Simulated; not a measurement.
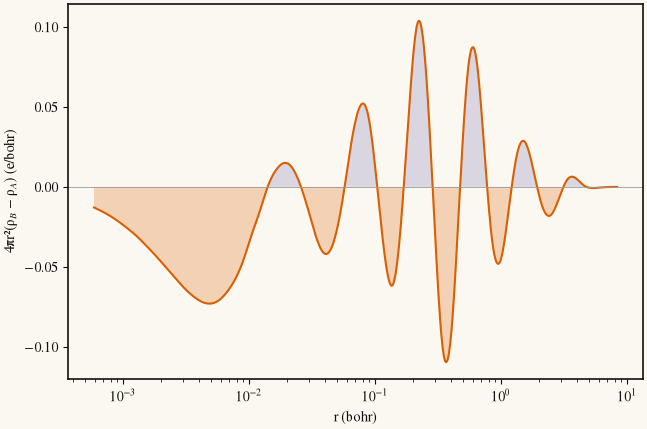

The astatine ion At⁺ in [Xe] 4f14 5d10 6s2 6p4 (6p1/2: 2, 6p3/2: 2) was computed by two methods: LDA (VWN5); SOGGA. Both runs are Dirac and spherical. Computed with the in-house radial solver.

The plot shows the radial density of run B less that of run A; on the logarithmic r axis, areas aren't charges.

A is SOGGA and B is LDA (VWN5).

> How do the two densities differ?

B holds 0.045 electrons more than A where the difference is positive (most at r = 0.22 bohr) and as many fewer where it is negative (most at r = 0.37 bohr), out of 84 electrons.

Timing: two timed runs behind this took 0.16 s of wall time each, on one thread (processor not recorded).
